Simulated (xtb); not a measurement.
**[CH3BCl3]− (SMILES ClC[BH-](Cl)Cl) at GFN2-xTB**

Wanted: an optimisation with harmonic vibrations of [CH3BCl3]−. 

Program for the calculation: xtb 6.7.1.

3 further runs of the same task are left out: 3 set aside as unsound or not needed.

### 1 The system as given

[CH3BCl3]− has 8 atoms, charge -1, and is taken as a singlet. As SMILES, `ClC[BH-](Cl)Cl`. The coordinates come from a GFN2-xTB relaxation. This is one conformer, not always the lowest. The run starts from this shape.

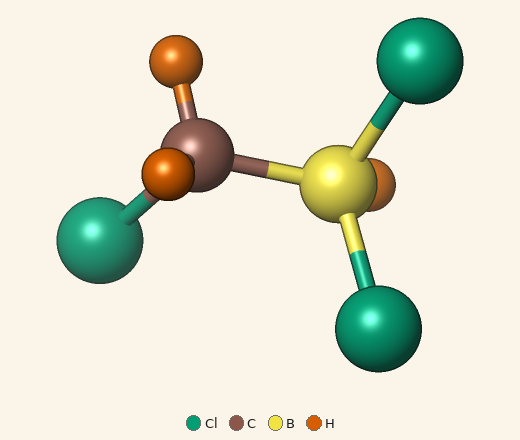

The structure, seen from a chosen angle (chlorine teal, carbon brown, boron yellow, hydrogen orange).

### 2 An optimisation with harmonic vibrations at GFN2-xTB

Contents of detailed.inp:

```
$chrg -1
$spin 0
$end
```

Contents of mol.xyz:

```xyz
8
CH3BCl3
Cl    -0.29706    -1.19584     1.86773
C      0.49343    -0.17301     0.64235
B     -0.50419     0.26678    -0.56950
Cl    -0.75291    -1.15856    -1.73107
Cl     0.40900     1.62538    -1.47119
H      0.86131     0.69741     1.19079
H      1.35518    -0.74788     0.29640
H     -1.56477     0.68573    -0.22551
```

The run is started by

```bash
$ xtb mol.xyz -I detailed.inp --ohess vtight -P 1 > mol.out
```

Standard output:

```text
* xtb version 6.7.1
   ID    Z sym.   atoms
    1   17 Cl     1, 4, 5
    2    6 C      2
    3    5 B      3
    4    1 H      6-8

           -------------------------------------------------
          |                Calculation Setup                |
           -------------------------------------------------

          program call               : xtb mol.xyz -I detailed.inp --ohess vtight -P 1
          coordinate file            : mol.xyz
          omp threads                :                     1

           -------------------------------------------------
          |                 G F N 2 - x T B                 |
           -------------------------------------------------

      * Hamiltonian:
        H0-scaling (s, p, d)           1.850000    2.230000    2.230000
        zeta-weighting                 0.500000
      * Dispersion:
        s8                             2.700000
        a1                             0.520000
        a2                             5.000000
        s9                             5.000000
      * Repulsion:
        kExp                           1.500000    1.000000
        rExp                           1.000000
      * Coulomb:
        alpha                          2.000000
        third order                    shell-resolved
        anisotropic                    true
        a3                             3.000000
        a5                             4.000000
        cn-shift                       1.200000
        cn-exp                         4.000000
        max-rad                        5.000000

          ...................................................
          :                      SETUP                      :
          :.................................................:
          :  # basis functions                  41          :
          :  # atomic orbitals                  38          :
          :  # shells                           16          :
          :  # electrons                        32          :
          :  max. iterations                   250          :
          :  Hamiltonian                  GFN2-xTB          :
          :  restarted?                      false          :
          :  GBSA solvation                  false          :
          :  PC potential                    false          :
          :  electronic temp.          300.0000000     K    :
          :  accuracy                    1.0000000          :
          :  -> integral cutoff          0.2500000E+02      :
          :  -> integral neglect         0.1000000E-07      :
          :  -> SCF convergence          0.1000000E-05 Eh   :
          :  -> wf. convergence          0.1000000E-03 e    :
          :  Broyden damping             0.4000000          :
          :  net charge                         -1          :
          :  unpaired electrons                  0          :
          ...................................................

 iter      E             dE          RMSdq      gap      omega  full diag
   1    -18.5882797 -0.185883E+02  0.882E+00    5.91       0.0  T
   2    -18.9024335 -0.314154E+00  0.591E+00    6.57       1.0  T
   3    -18.9296017 -0.271682E-01  0.312E+00    6.21       1.0  T
[... 11 lines of this table left out ...]
  15    -18.9463365 -0.214373E-08  0.460E-04    5.93      76.9  T

   *** convergence criteria satisfied after 15 iterations ***

         #    Occupation            Energy/Eh            Energy/eV
      -------------------------------------------------------------
         1        2.0000           -0.9210033             -25.0618
       ...           ...                  ...                  ...
        10        2.0000           -0.2942229              -8.0062
        11        2.0000           -0.2780894              -7.5672
        12        2.0000           -0.2762544              -7.5173
[... 8 lines of this table left out ...]
        21                          0.1621573               4.4125
       ...                                ...                  ...
        38                          0.5109981              13.9050
      -------------------------------------------------------------
                  HL-Gap            0.2180659 Eh            5.9339 eV
             Fermi-level           -0.1319244 Eh           -3.5898 eV

 SCC (total)                   0 d,  0 h,  0 min,  0.008 sec
 SCC setup                      ...        0 min,  0.000 sec (  0.817%)
 Dispersion                     ...        0 min,  0.000 sec (  0.395%)
 classical contributions        ...        0 min,  0.000 sec (  0.088%)
 integral evaluation            ...        0 min,  0.001 sec ( 12.118%)
 iterations                     ...        0 min,  0.005 sec ( 64.681%)
 molecular gradient             ...        0 min,  0.002 sec ( 20.772%)
 printout                       ...        0 min,  0.000 sec (  0.966%)

[... 3 lines left out ...]
         :: total energy             -18.887162633750 Eh    ::
[... 32 lines left out ...]
          :   energy convergence         0.1000000E-06 Eh   :
          :   grad. convergence          0.2000000E-03 Eh/α :
[... 26 lines left out ...]
 * total energy  :   -18.8871626 Eh     change       -0.8859438E-09 Eh
[... 16 lines left out ...]
 * total energy  :   -18.8871627 Eh     change       -0.4361428E-07 Eh
[... 15 lines left out ...]
 * total energy  :   -18.8871633 Eh     change       -0.6518830E-06 Eh
[... 15 lines left out ...]
 * total energy  :   -18.8871634 Eh     change       -0.1005339E-06 Eh
[... 15 lines left out ...]
 * total energy  :   -18.8871635 Eh     change       -0.6717783E-07 Eh
[... 4 lines left out ...]
   *** GEOMETRY OPTIMIZATION CONVERGED AFTER 5 ITERATIONS ***
[... 2 lines left out ...]
 total energy gain   :        -0.0000009 Eh       -0.0005 kcal/mol
[... 15 lines left out ...]
 final structure:
[... 32 lines left out ...]
          |                Final Singlepoint                |
[... 18 lines left out ...]
          :  -> SCF convergence          0.1000000E-05 Eh   :
          :  -> wf. convergence          0.1000000E-03 e    :
[... 10 lines left out ...]
   *** convergence criteria satisfied after 3 iterations ***
[... 28 lines left out ...]
         :: total energy             -18.887163498153 Eh    ::
[... 23 lines left out ...]
writing file <hessian>, containing the non-mass-weighted Hessian matrix in atomic units (Eₕ/Bohr²).
[... 59 lines left out ...]
molecular dipole:
[... 13 lines left out ...]
      molecular mass/u    :      132.2043989
   center of mass at/Å    :       -0.1634408      -0.1829196      -0.3359208
  moments of inertia/u·Å² :        0.1628080E+03   0.3755030E+03   0.5185288E+03
rotational constants/cm⁻¹ :        0.1035430E+00   0.4489347E-01   0.3251050E-01

 * 7 selected distances

     #   Z          #   Z                                           value/Å
     1  17          2   6                                         1.7809861
Molecule has no symmetry elements
It seems to be the C1 point group
     2   6          3   5                                         1.6307516
     3   5          4  17                                         1.8552778
     3   5          5  17                                         1.8680202 (max)
     2   6          6   1                                         1.0925456
     2   6          7   1                                         1.0920651 (min)
     3   5          8   1                                         1.1910805

 * 5 distinct bonds (by element types)

   Z      Z             #   av. dist./Å        max./Å        min./Å
   1 H    5 B           1     1.1910805     1.1910805     1.1910805
   1 H    6 C           2     1.0923053     1.0925456     1.0920651
   5 B    6 C           1     1.6307516     1.6307516     1.6307516
   5 B   17 Cl          2     1.8616490     1.8680202     1.8552778
   6 C   17 Cl          1     1.7809861     1.7809861     1.7809861

           -------------------------------------------------
          |               Frequency Printout                |
           -------------------------------------------------
 projected vibrational frequencies (cm⁻¹)
eigval :       -0.00    -0.00     0.00     0.00     0.00     0.00
eigval :       57.87   139.34   194.47   265.73   302.23   500.31
eigval :      578.70   706.84   795.34   897.93  1016.92  1038.50
eigval :     1141.70  1234.17  1453.99  2450.00  2958.02  2970.54
 reduced masses (amu)
    1:     17.13    2:     20.96    3:     16.64    4:     14.37    5:     21.86    6:     14.29
    7:      5.88    8:      5.04    9:     17.38   10:     13.10   11:      3.67   12:      4.80
   13:      6.61   14:      6.95   15:      1.63   16:      3.94   17:      1.10   18:      1.25
   19:      1.04   20:      1.20   21:      1.09   22:      1.08   23:      1.09   24:      1.06
 IR intensities (km·mol⁻¹)
    1:      4.57    2:      4.88    3:      3.63    4:      5.18    5:      1.90    6:      2.85
    7:      2.09    8:      3.04    9:      5.35   10:      0.25   11:      4.72   12:      6.62
   13:      4.70   14:     10.48   15:     11.03   16:     18.73   17:    198.37   18:    129.31
   19:     18.90   20:      3.24   21:     13.67   22:    101.57   23:     33.74   24:     13.36
 Raman intensities (Ä⁴*amu⁻¹)
    1:      0.00    2:      0.00    3:      0.00    4:      0.00    5:      0.00    6:      0.00
    7:      0.00    8:      0.00    9:      0.00   10:      0.00   11:      0.00   12:      0.00
   13:      0.00   14:      0.00   15:      0.00   16:      0.00   17:      0.00   18:      0.00
   19:      0.00   20:      0.00   21:      0.00   22:      0.00   23:      0.00   24:      0.00
 output can be read by thermo (or use thermo option).
 writing <g98.out> molden fake output.
 recommended (thermochemical) frequency scaling factor: 1.0
           -------------------------------------------------
          |             Thermodynamic Functions             |
           -------------------------------------------------

c1  symmetry found (for desy threshold:  0.10E+00) used in thermo

          ...................................................
          :                      SETUP                      :
          :.................................................:
          :  # frequencies                          18      :
          :  # imaginary freq.                       0      :
          :  linear?                             false      :
          :  only rotor calc.                    false      :
          :  symmetry                               c1      :
          :  rotational number                       1      :
          :  scaling factor                  1.0000000      :
          :  rotor cutoff                   50.0000000 cm⁻¹ :
          :  imag. cutoff                  -20.0000000 cm⁻¹ :
          :.................................................:

    mode    ω/cm⁻¹     T·S(HO)/kcal·mol⁻¹    T·S(FR)/kcal·mol⁻¹   T·S(vib)
   ------------------------------------------------------------------------
       1     57.87    -1.35014 ( 64.22%)    -1.01298 ( 35.78%)    -1.22951
       2    139.34    -0.83867 ( 98.37%)    -0.75283 (  1.63%)    -0.83727
       3    194.47    -0.65139 ( 99.56%)    -0.65410 (  0.44%)    -0.65140
       4    265.73    -0.48414 ( 99.87%)    -0.56164 (  0.13%)    -0.48424
   ------------------------------------------------------------------------

   temp. (K)  partition function   enthalpy   heat capacity  entropy
                                   cal/mol     cal/K/mol   cal/K/mol   J/K/mol
 298.15  VIB   31.8                 2309.366     14.291     14.211
         ROT  0.430E+06              888.727      2.981     28.758
         INT  0.137E+08             3198.093     17.271     42.970
         TR   0.465E+26             1481.212      4.968     40.550
         TOT                        4679.3058    22.2394    83.5200   349.4477

       T/K    H(0)-H(T)+PV         H(T)/Eh          T*S/Eh         G(T)/Eh
   ------------------------------------------------------------------------
    298.15    0.745695E-02    0.500646E-01    0.396831E-01    0.103816E-01
   ------------------------------------------------------------------------

         :::::::::::::::::::::::::::::::::::::::::::::::::::::
         ::                  THERMODYNAMIC                  ::
         :::::::::::::::::::::::::::::::::::::::::::::::::::::
         :: total free energy         -18.876781933995 Eh   ::
         ::.................................................::
         :: total energy              -18.887163498236 Eh   ::
         :: zero point energy           0.042607666906 Eh   ::
         :: G(RRHO) w/o ZPVE           -0.032226102665 Eh   ::
         :: G(RRHO) contrib.            0.010381564240 Eh   ::
         :::::::::::::::::::::::::::::::::::::::::::::::::::::

optimized geometry written to: xtbopt.xyz

           -------------------------------------------------
          | TOTAL ENERGY              -18.887163498236 Eh   |
          | TOTAL ENTHALPY            -18.837098882948 Eh   |
          | TOTAL FREE ENERGY         -18.876781933995 Eh   |
          | GRADIENT NORM               0.000054409093 Eh/α |
          | HOMO-LUMO GAP               5.935480131677 eV   |
           -------------------------------------------------

------------------------------------------------------------------------
------------------------------------------------------------------------
 total:
 * wall-time:     0 d,  0 h,  0 min,  0.262 sec
 *  cpu-time:     0 d,  0 h,  0 min,  0.262 sec
 * ratio c/w:     1.000 speedup
 SCF:
 * wall-time:     0 d,  0 h,  0 min,  0.008 sec
 *  cpu-time:     0 d,  0 h,  0 min,  0.008 sec
 * ratio c/w:     1.000 speedup
 ANC optimizer:
 * wall-time:     0 d,  0 h,  0 min,  0.024 sec
 *  cpu-time:     0 d,  0 h,  0 min,  0.024 sec
 * ratio c/w:     1.000 speedup
 analytical hessian:
 * wall-time:     0 d,  0 h,  0 min,  0.222 sec
 *  cpu-time:     0 d,  0 h,  0 min,  0.222 sec
 * ratio c/w:     1.000 speedup
```

Standard error:

```text
normal termination of xtb
```

It also wrote vibspectrum:

```text
$vibrational spectrum
#  mode     symmetry     wave number   IR intensity    selection rules
#                         cm**(-1)      (km*mol⁻¹)        IR
     1                      -0.00         0.00000          -
     2                      -0.00         0.00000          -
     3                       0.00         0.00000          -
     4                       0.00         0.00000          -
     5                       0.00         0.00000          -
     6                       0.00         0.00000          -
     7        a             57.87         2.09365         YES
     8        a            139.34         3.03737         YES
     9        a            194.47         5.34525         YES
    10        a            265.73         0.24762         YES
    11        a            302.23         4.71786         YES
    12        a            500.31         6.61832         YES
    13        a            578.70         4.70106         YES
    14        a            706.84        10.47656         YES
    15        a            795.34        11.03381         YES
    16        a            897.93        18.73310         YES
    17        a           1016.92       198.37099         YES
    18        a           1038.50       129.31421         YES
    19        a           1141.70        18.89507         YES
    20        a           1234.17         3.23736         YES
    21        a           1453.99        13.66776         YES
    22        a           2450.00       101.57448         YES
    23        a           2958.02        33.73787         YES
    24        a           2970.54        13.35625         YES
$end
```

Run time: 0.28 s. Hardware: 1 thread of Arm Neoverse V1, shared host.

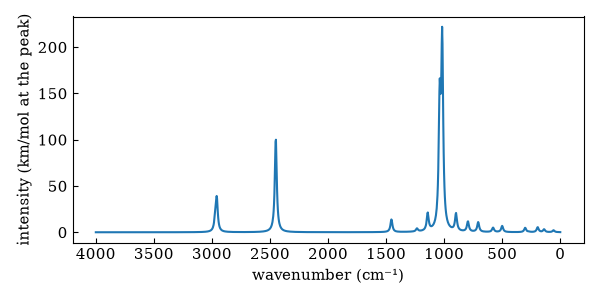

Harmonic infrared spectrum, unscaled, lines broadened by 10 cm⁻¹.

### 3 What came out

Level: GFN2-xTB.

```
                      quantity          value
       total energy at the end   -18.88716 Eh
                   HOMO energy       -6.56 eV
                   LUMO energy       -0.62 eV
                 HOMO–LUMO gap        5.94 eV
             dispersion energy  -19.14 kJ/mol
mean polarisability (D4 model)     71.7 bohr³
    lowest harmonic wavenumber        58 cm⁻¹
   highest harmonic wavenumber      2971 cm⁻¹
             zero-point energy   111.9 kJ/mol
```

What this shows: At the final geometry: Bond lengths: Cl1–C2 1.781 Å, C2–B3 1.631 Å, B3–Cl4 1.855 Å, B3–Cl5 1.868 Å, C2–H6 1.093 Å, C2–H7 1.092 Å, B3–H8 1.191 Å. Some angles: Cl1–C2–B3 113.3°, C2–B3–Cl4 109.9°, C2–B3–Cl5 104.8°, Cl4–B3–Cl5 108.7°, Cl1–C2–H6 105.2°, Cl1–C2–H7 105.4°, B3–C2–H6 111.3°, B3–C2–H7 112.9°, C2–B3–H8 115.2°, Cl4–B3–H8 109.3°. All 18 modes are real, so the shape is a minimum at this level. Mulliken charges run from -0.49 on Cl5 to +0.39 on B3.
